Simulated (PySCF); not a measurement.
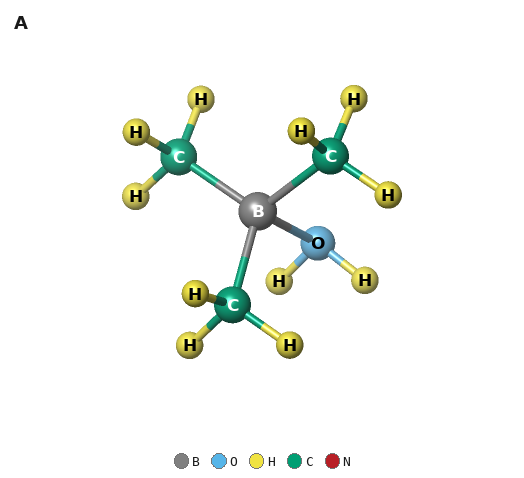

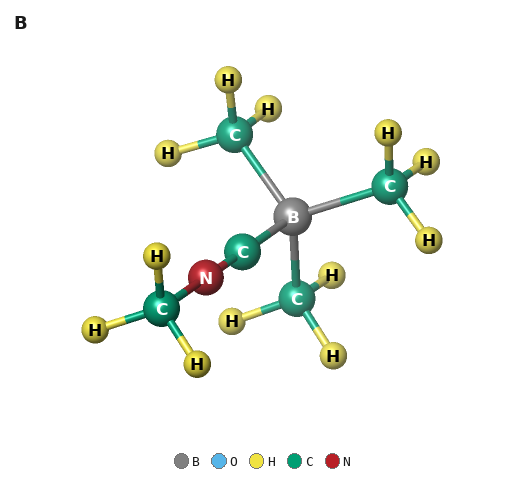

Two related species, optimised with PBE0-D3(BJ)/def2-SVP; properties computed with PySCF 2.14.0. Both: charge 0, singlet.

Question: Identify both.

Answer: A is B(H2O)Me3, B is B(CNMe)Me3.

Compare them. With ωB97X-D/def2-SVPD: dipole moment (D), HOMO–LUMO gap (eV), HOMO energy (Kohn–Sham orbital) (eV), lowest vertical singlet excitation (eV), mean static polarisability (bohr³). With KT2/pcSseg-1: shielding of B (ppm). With PBE0/pcSseg-1: Hirshfeld charge of B (e), IAO charge of B (e). With PBE0-D3(BJ)/def2-SVP: mean B–C length (Å).

| quantity | A | B |
| --- | --- | --- |
| dipole moment (D) | 3.30 | 6.55 |
| HOMO–LUMO gap (eV) | 10.87 | 10.66 |
| HOMO energy (Kohn–Sham orbital) (eV) | −9.68 | −9.20 |
| lowest vertical singlet excitation (eV) | 6.84 | 6.02 |
| mean static polarisability (bohr³) | 62.8 | 90.3 |
| shielding of B (ppm) | 79.3 | 133.1 |
| Hirshfeld charge of B (e) | 0.12 | 0.03 |
| IAO charge of B (e) | 0.24 | −0.01 |
| mean B–C length (Å) | 1.604 | 1.624 |

Each is one conformer, and no frequency run is at hand to confirm it as a minimum.

Timing: 8 timed runs behind this (inputs of 16 to 19 atoms) took 16 s to 3.5 min of wall time each (median 39 s), on one thread of Arm Neoverse V1. Among them: PBE0/pcSseg-1 NMR shielding (2 runs), 16 to 32 s each; TDDFT wB97X-D/def2-SVPD (2 runs), 79 s to 3.5 min each. Each time covers all that its run computed. The hosts were shared with other jobs.
